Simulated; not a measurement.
## Geometry relaxation, with input and output: AlGa3P4 (part 1 of 2)

System: AlGa3P4 (Cm, 8 atoms in the cell).
Method: DFT, r2SCAN, plane waves, PAW, no spin polarisation.

The structure was built on a prototype by a generator; it need not be a known phase. The geometry comes from this level: PBE.

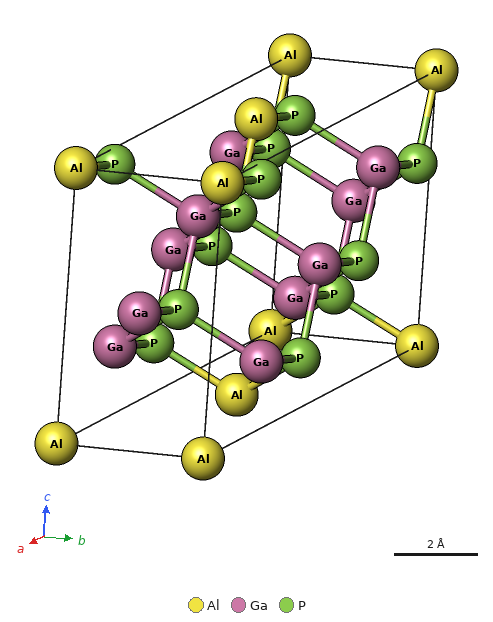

*The structure as given in the input (ball-and-stick view of the cell 2 times as large as that of the calculation, set on its symmetry axes, seen slightly off an axis). An atom can appear more than once, as a periodic image.*

Near neighbours in the periodic cell (some may lie outside the picture): Al has 4 P at 2.38 Å; Ga has 4 P at 2.38 to 2.39 Å; P has 2 Al at 2.38 Å and 2 Ga at 2.39 Å; P has 1 Al at 2.38 Å and 3 Ga at 2.38 to 2.39 Å; P has 4 Ga at 2.38 to 2.39 Å.

The input:
```yaml
crystal:
  lattice:
    - [6.4566797126, -1.9487369177, -0.0019915378]
    - [6.4566797126, 1.9487369177, -0.0019915378]
    - [-1.1759901003, 0.0, 6.6379435469]
  atoms:
    - { symbol: Al, position: [0.0001001274, 0.0001001274, 0.0003993988] }
    - { symbol: Ga, position: [0.5001207946, 0.5001207946, 0.5000318371] }
    - { symbol: Ga, position: [0.2498971678, 0.2498971678, 0.7498853338] }
    - { symbol: Ga, position: [0.7499903757, 0.7499903757, 0.2499845436] }
    - { symbol: P, position: [0.5621963611, 0.5621963611, 0.1867170126] }
    - { symbol: P, position: [0.0623346349, 0.0623346349, 0.6880858865] }
    - { symbol: P, position: [0.8128319966, 0.8128319966, 0.9374645782] }
    - { symbol: P, position: [0.312528542, 0.312528542, 0.4374314094] }
kpoints:
  mp_grid: { grid: [6, 6, 4] }
hamiltonian:
  xc: r2scan
scf:
  occupations: { method: fermi_dirac, width: 0.02 }
relax:
  f_tol: 0.005
  cell: {}
```

Run on 4 threads of Arm Neoverse V2, 24 GiB of memory available, shared host.

Run as:
```bash
dft run input.yaml --threads 4 --pin off --max-ram 6451MiB --backend cpu --events-out ev --progress --plain --runs-dir out
```

Output:
```
Engine: dft, aarch64-unknown-linux-gnu
Pseudopotentials: kind: paw
Pseudopotential: Al, paw, valence charge 3, recommended cutoff 500 eV (meta_gga), Al.paw
Pseudopotential: Ga, paw, valence charge 13, recommended cutoff 500 eV (meta_gga), Ga.paw
Pseudopotential: P, paw, valence charge 5, recommended cutoff 500 eV (meta_gga), P.paw
Functional definition: r2SCAN
  parameter k0 = 0.174
  parameter k1 = 0.065
  parameter a1 = 4.9479
  exchange = r2scan_x(k0 = k0, k1 = k1, a1 = a1)
  correlation = r2scan_c
Crystal: 8 atoms, lattice volume = 167.033 Å³
Basis set: ecut = 500 eV, 4263 PW (Γ), exchange–correlation on 200×200×200 points (64 copies of the dense FFT grid, shifted against one another)
Bands: 39, of which v1, the nominal top of the filled ones, is band 31 counted from 1 (30 counted from 0)
Symmetry: 2 space group operations
Space group: Cm (ITA 8), of the structure as read, at distance tolerance 5.5e-5 Å
k-points: 47 of 144 (time reversal used)
Non-local potential: Al, projectors of the file, l = 0: 2, l = 1: 2, l = 2: 1
Non-local potential: Ga, projectors of the file, l = 0: 2, l = 1: 2, l = 2: 3, l = 3: 1
Non-local potential: P, projectors of the file, l = 0: 2, l = 1: 2, l = 2: 2
PAW form: soft (Blöchl's): semilocal exchange-correlation on the pseudo side does not see the compensation charge
PAW frozen core: Al, regenerated for the run's functional (the file was generated under x = pbe(κ = 0.804, μ = 0.2195149727645171), c = pbe(β = 0.06672455060314922))
PAW frozen core: Ga, regenerated for the run's functional (the file was generated under x = pbe(κ = 0.804, μ = 0.2195149727645171), c = pbe(β = 0.06672455060314922))
PAW frozen core: P, regenerated for the run's functional (the file was generated under x = pbe(κ = 0.804, μ = 0.2195149727645171), c = pbe(β = 0.06672455060314922))
PAW one-centre angular grid: Al, 302 points (default); XC on 160 Gauss nodes
PAW one-centre angular grid: Ga, 590 points (default); XC on 160 Gauss nodes
PAW one-centre angular grid: P, 302 points (default); XC on 160 Gauss nodes
Initial density: superposition of atomic densities (neutral atoms: chi_scale 0, normalization atom), corrected by the library's trained network
Initial wavefunctions: pseudopotential atomic-orbital guess
Functional: x = r2scan, c = r2scan; τ floored in thin density (d = 2e-4 eV/Å³)
SCF iter   1: F=—  HF=-14952.414598 eV  |F-HF|=—  |Δ(HF+E_count)|=         —  Δρ=7.56e-3  dr2=6.19e-2  dr2_τ=3.15e-2  ethr=1.77e-3  ⟨swp⟩=8.5  Hψ=8740  notcnv=0  defer=1
preconditioner: auto → Resta (q_TF=auto, 2.313 Å⁻¹)  ε∞=3.6  [insulator: Δε(μ)=1.893 eV  Ē_g=13.907 eV  σ=0.020 eV  W_gap=1.00  n_scr=38 (ndim 8)  ℏωp=22.6 eV  f_vac=0.004  D(μ)=0.00/eV (n_scr^D=0)  ε∞_Penn≈3.6]
SCF iter   2: F=—  HF=-14952.464272 eV  |F-HF|=—  |Δ(HF+E_count)|=   4.97e-2  Δρ=2.10e-3  dr2=6.56e-3  dr2_τ=2.85e-4  ethr=9.99e-5  ⟨swp⟩=3.0  Hψ=4159  notcnv=0  defer=130
SCF iter   3: F=—  HF=-14952.462260 eV  |F-HF|=—  |Δ(HF+E_count)|=   2.01e-3  Δρ=1.82e-3  dr2=3.35e-3  dr2_τ=3.89e-5  ethr=1.06e-5  ⟨swp⟩=2.0  Hψ=3402  notcnv=0  defer=83
automatic band count: iteration 3 solves 38 bands in place of 39: the levels show a gap, and the empty bands left out lie too high to hold charge; the band table lists the bands solved (type scf.n_extra_bands for more)
SCF iter   4: F=—  HF=-14952.462333 eV  |F-HF|=—  |Δ(HF+E_count)|=   7.26e-5  Δρ=2.51e-4  dr2=1.08e-4  dr2_τ=3.74e-6  ethr=5.40e-6  ⟨swp⟩=2.0  Hψ=2411  notcnv=0  defer=83
SCF iter   5: F=—  HF=-14952.462344 eV  |F-HF|=—  |Δ(HF+E_count)|=   1.10e-5  Δρ=6.50e-5  dr2=7.18e-6  dr2_τ=4.58e-7  ethr=1.74e-7  ⟨swp⟩=2.0  Hψ=2433  notcnv=0  defer=83
SCF iter   6: F=—  HF=-14952.462324 eV  |F-HF|=—  |Δ(HF+E_count)|=   1.99e-5  Δρ=1.10e-5  dr2=3.45e-7  dr2_τ=5.96e-9  ethr=1.16e-8  ⟨swp⟩=2.6  Hψ=2887  notcnv=0  defer=83
SCF iter   7: F=-14952.462324 eV  HF=-14952.462324 eV  |F-HF|=1.04e-7  |Δ(HF+E_count)|=   1.50e-7  Δρ=5.43e-6  dr2=5.51e-8  dr2_τ=1.32e-9  ethr=1.61e-10  ⟨swp⟩=5.1  Hψ=6917  notcnv=0
SCF 1 converged in 7 iterations: F = -14952.462324 eV  dr2 = 5.51e-8
  greatest PAW one-centre occupation: 0.993 electrons in one spin orbital (limit 2), on the Ga atom at site 1 (counted from 0), in its partial waves of l = 2
relax step   1: F+E_penalty+E_count = -14952.46232419 eV  Δ(F+E_penalty+E_count) = +0.000e0 eV  max|allowed force component| = 6.714e-2 eV/Å  Δτ_max = 0.0000 Å  P = -2.192 GPa  Ω = 167.033 Å³  (7 SCF iters, dr2 threshold 1.00e-7 eV, accepted)
Crystal: 8 atoms, lattice volume = 163.520 Å³
Basis set: ecut = 500 eV, 4171 PW (Γ), exchange–correlation on 200×200×200 points (64 copies of the dense FFT grid, shifted against one another)
Initial density: handed on by an earlier stage of this run
Initial wavefunctions: those handed on with the density
iter 1 solved again at ethr=3.63e-6 eV; its pass at ethr=3.10e-3 eV (dr2=2.25e-3 eV) is discarded
SCF iter   1: F=—  HF=-14952.480869 eV  |F-HF|=—  |Δ(HF+E_count)|=         —  Δρ=1.02e-3  dr2=2.21e-3  dr2_τ=2.62e-3  ethr=3.63e-6  ⟨swp⟩=2.4  Hψ=10245  notcnv=0
automatic band count: iteration 1 solves 38 bands in place of 39: the levels show a gap, and the empty bands left out lie too high to hold charge; the band table lists the bands solved (type scf.n_extra_bands for more)
preconditioner: auto → Resta (q_TF=auto, 2.321 Å⁻¹)  ε∞=3.8  [insulator: Δε(μ)=1.913 eV  Ē_g=13.676 eV  σ=0.020 eV  W_gap=1.00  n_scr=38 (ndim 8)  ℏωp=22.9 eV  f_vac=0.000  D(μ)=0.00/eV (n_scr^D=0)  ε∞_Penn≈3.8]
SCF iter   2: F=—  HF=-14952.493086 eV  |F-HF|=—  |Δ(HF+E_count)|=   1.22e-2  Δρ=7.15e-4  dr2=1.30e-3  dr2_τ=8.47e-6  ethr=3.56e-6  ⟨swp⟩=3.5  Hψ=3608  notcnv=0
SCF iter   3: F=—  HF=-14952.492975 eV  |F-HF|=—  |Δ(HF+E_count)|=   1.10e-4  Δρ=2.39e-4  dr2=1.54e-4  dr2_τ=9.20e-6  ethr=2.09e-6  ⟨swp⟩=2.0  Hψ=2596  notcnv=0
SCF iter   4: F=—  HF=-14952.492926 eV  |F-HF|=—  |Δ(HF+E_count)|=   4.91e-5  Δρ=1.62e-4  dr2=4.05e-5  dr2_τ=7.04e-7  ethr=2.49e-7  ⟨swp⟩=2.0  Hψ=3163  notcnv=0
SCF iter   5: F=—  HF=-14952.492922 eV  |F-HF|=—  |Δ(HF+E_count)|=   4.04e-6  Δρ=6.63e-5  dr2=1.26e-5  dr2_τ=1.11e-7  ethr=6.53e-8  ⟨swp⟩=2.0  Hψ=2977  notcnv=0
SCF iter   6: F=—  HF=-14952.492919 eV  |F-HF|=—  |Δ(HF+E_count)|=   2.76e-6  Δρ=2.62e-5  dr2=1.02e-6  dr2_τ=9.12e-9  ethr=2.03e-8  ⟨swp⟩=2.0  Hψ=3309  notcnv=0
SCF iter   7: F=-14952.492919 eV  HF=-14952.492919 eV  |F-HF|=4.18e-9  |Δ(HF+E_count)|=   1.34e-7  Δρ=3.50e-6  dr2=2.39e-8  dr2_τ=1.92e-10  ethr=1.29e-9  ⟨swp⟩=5.0  Hψ=6026  notcnv=0
SCF 2 converged in 7 iterations: F = -14952.492919 eV  dr2 = 2.39e-8
relax step   2: F+E_penalty+E_count = -14952.49291945 eV  Δ(F+E_penalty+E_count) = -3.060e-2 eV  max|allowed force component| = 1.575e-2 eV/Å  Δτ_max = 0.0059 Å  P = -0.438 GPa  Ω = 163.520 Å³  energy of the carried Pulay correction = +7.633e-4 eV  (7 SCF iters, dr2 threshold 8.00e-7 eV, accepted)
Crystal: 8 atoms, lattice volume = 162.664 Å³
Basis set: ecut = 500 eV, 4147 PW (Γ), exchange–correlation on 200×200×200 points (64 copies of the dense FFT grid, shifted against one another)
iter 1 solved again at ethr=2.21e-7 eV; its pass at ethr=3.10e-3 eV (dr2=1.37e-4 eV) is discarded
SCF iter   1: F=—  HF=-14952.493523 eV  |F-HF|=—  |Δ(HF+E_count)|=         —  Δρ=2.59e-4  dr2=1.39e-4  dr2_τ=1.64e-4  ethr=2.21e-7  ⟨swp⟩=3.0  Hψ=9512  notcnv=0
automatic band count: iteration 1 solves 37 bands in place of 39: the levels show a gap, and the empty bands left out lie too high to hold charge; the band table lists the bands solved (type scf.n_extra_bands for more)
preconditioner: auto → Resta (q_TF=auto, 2.323 Å⁻¹)  ε∞=3.9  [insulator: Δε(μ)=1.904 eV  Ē_g=13.495 eV  σ=0.020 eV  W_gap=1.00  n_scr=38 (ndim 8)  ℏωp=22.9 eV  f_vac=0.001  D(μ)=0.00/eV (n_scr^D=0)  ε∞_Penn≈3.9]
SCF iter   2: F=—  HF=-14952.494273 eV  |F-HF|=—  |Δ(HF+E_count)|=   7.51e-4  Δρ=1.79e-4  dr2=8.12e-5  dr2_τ=5.39e-7  ethr=2.21e-7  ⟨swp⟩=3.0  Hψ=3243  notcnv=0
SCF iter   3: F=—  HF=-14952.494266 eV  |F-HF|=—  |Δ(HF+E_count)|=   7.49e-6  Δρ=5.99e-5  dr2=9.53e-6  dr2_τ=5.46e-7  ethr=1.31e-7  ⟨swp⟩=2.0  Hψ=2481  notcnv=0
SCF iter   4: F=—  HF=-14952.494265 eV  |F-HF|=—  |Δ(HF+E_count)|=   1.08e-6  Δρ=4.00e-5  dr2=2.45e-6  dr2_τ=4.03e-8  ethr=1.54e-8  ⟨swp⟩=2.0  Hψ=3151  notcnv=0
SCF iter   5: F=—  HF=-14952.494265 eV  |F-HF|=—  |Δ(HF+E_count)|=   2.42e-7  Δρ=1.69e-5  dr2=8.14e-7  dr2_τ=6.84e-9  ethr=3.95e-9  ⟨swp⟩=2.0  Hψ=2631  notcnv=0
SCF iter   6: F=-14952.494264 eV  HF=-14952.494264 eV  |F-HF|=7.17e-9  |Δ(HF+E_count)|=   1.73e-7  Δρ=6.69e-6  dr2=6.89e-8  dr2_τ=5.59e-10  ethr=7.92e-10  ⟨swp⟩=5.0  Hψ=6643  notcnv=0
SCF 3 converged in 6 iterations: F = -14952.494264 eV  dr2 = 6.89e-8
relax step   3: F+E_penalty+E_count = -14952.49426449 eV  Δ(F+E_penalty+E_count) = -1.345e-3 eV  max|allowed force component| = 2.126e-3 eV/Å  Δτ_max = 0.0014 Å  P = +0.021 GPa  Ω = 162.664 Å³  energy of the carried Pulay correction = +9.518e-4 eV  (6 SCF iters, dr2 threshold 4.91e-7 eV, accepted)
Initial wavefunctions: pseudopotential atomic-orbital guess (no wavefunctions were taken with the density)
iter 1 solved again at ethr=8.84e-7 eV; its pass at ethr=3.10e-3 eV (dr2=5.48e-4 eV) is discarded
SCF iter   1: F=—  HF=-14952.493286 eV  |F-HF|=—  |Δ(HF+E_count)|=         —  Δρ=3.36e-5  dr2=6.41e-7  dr2_τ=3.24e-7  ethr=8.84e-7  ⟨swp⟩=3.4  Hψ=13548  notcnv=0
eigensolver tolerance schedule: the retry pair's looser diagonalisation over-reported the residual by 853.53 of it (diagonalisation noise at 0.32 of the residual, at the tolerance the schedule requests for it); recorded, not acted on — ethr = c·dr2/N_el stays at c = 1.0e-1
preconditioner: auto → Resta (q_TF=auto, 2.323 Å⁻¹)  ε∞=3.7  [insulator: Δε(μ)=1.904 eV  Ē_g=13.879 eV  σ=0.020 eV  W_gap=1.00  n_scr=38 (ndim 8)  ℏωp=22.9 eV  f_vac=0.001  D(μ)=0.00/eV (n_scr^D=0)  ε∞_Penn≈3.7]
SCF iter   2: F=—  HF=-14952.493358 eV  |F-HF|=—  |Δ(HF+E_count)|=   7.23e-5  Δρ=2.21e-5  dr2=3.25e-7  dr2_τ=1.36e-8  ethr=1.03e-9  ⟨swp⟩=2.9  Hψ=3739  notcnv=0
SCF iter   3: F=—  HF=-14952.493358 eV  |F-HF|=—  |Δ(HF+E_count)|=   1.25e-7  Δρ=2.96e-6  dr2=1.58e-8  dr2_τ=9.33e-10  ethr=5.24e-10  ⟨swp⟩=2.0  Hψ=3142  notcnv=0
SCF iter   4: F=—  HF=-14952.493358 eV  |F-HF|=—  |Δ(HF+E_count)|=   2.21e-8  Δρ=1.41e-6  dr2=2.26e-9  dr2_τ=3.50e-11  ethr=2.55e-11  ⟨swp⟩=2.0  Hψ=3290  notcnv=0
SCF iter   5: F=—  HF=-14952.493358 eV  |F-HF|=—  |Δ(HF+E_count)|=  4.53e-10  Δρ=7.51e-7  dr2=4.58e-10  dr2_τ=1.54e-11  ethr=3.64e-12  ⟨swp⟩=2.0  Hψ=3290  notcnv=0
SCF iter   6: F=-14952.493358 eV  HF=-14952.493358 eV  |F-HF|=7.28e-12  |Δ(HF+E_count)|=  8.00e-11  Δρ=2.46e-7  dr2=3.78e-11  dr2_τ=7.63e-13  ethr=1.00e-12  ⟨swp⟩=3.9  Hψ=7568  notcnv=0
SCF 4 converged in 6 iterations: F = -14952.493358 eV  dr2 = 3.78e-11
relax step   4: F+E_penalty+E_count = -14952.49335790 eV  Δ(F+E_penalty+E_count) = +9.066e-4 eV  max|allowed force component| = 2.151e-3 eV/Å  Δτ_max = 0.0000 Å  P = +0.018 GPa  Ω = 162.664 Å³  stress off target by 2.41e-2 GPa  SCF on the basis re-selected at this cell (its energy is not comparable with the rows above)  (6 SCF iters)
```

Time and hardware: the r2SCAN relaxation behind this (8 atoms in its input) took 54 s on 4 threads of Arm Neoverse V2. The machine was shared, so the time is rough. The program was a development build.
